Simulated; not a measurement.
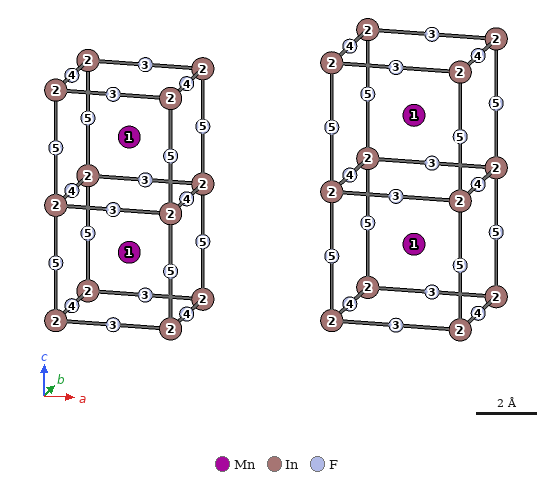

Two geometries of a crystal of MnInF$_{3}$ (a generated structure, set up in Pm-3m) (coarse preliminary run), drawn at one scale. One is the start of a relaxation, the other its converged end. Style: ball-and-stick. Shown: the cell of the calculation, repeated 1 × 1 × 2 with one cell outlined, slightly off an axis.

All numbers below come from an electronic-structure code, DFT PBE, scalar-relativistic, plane waves, PAW. (plane-wave cutoff 420 eV; k-point mesh 4 × 4 × 4; occupations gaussian; smearing width 0.1 eV; collinear spin; cell and atoms relaxed; force threshold 0.04 eV/Å; at most 70 steps)

Which of the two is the end point?

The right one is the relaxed one. Over 5 accepted moves (7 points after the start) the energy falls by 433 meV per atom. All forces vanish by symmetry, so only the cell relaxes. Pressure: 37.24 GPa at the start and 0.36 GPa at the end. The SCF was repeated twice at an unchanged geometry on a basis and grid sized afresh for the cell, which shifted the energy by 58.9 meV per atom at most. The atoms keep their places relative to the cell (all moves are under 0.005 Å). The drawn cell changes as follows: a = b = c 3.986 → 4.458 Å (+11.9 %); the volume changes by +39.9 %. Near-neighbour distances that change, for instance: In2–F3 1.993 → 2.229 Å. The space group stays Pm-3m (No. 221). The run may lie on a higher electronic state than the lowest, so the end point isn't shown to be the ground-state structure. Cost: 51 s on 1 thread of Intel(R) Xeon(R) Platinum 8259CL CPU @ 2.50GHz (Skylake/Cascade Lake), with other jobs on the host, peak memory 0.47 GiB.

Limits of the set-up: the k-point mesh is coarse for a cell with partly filled bands.
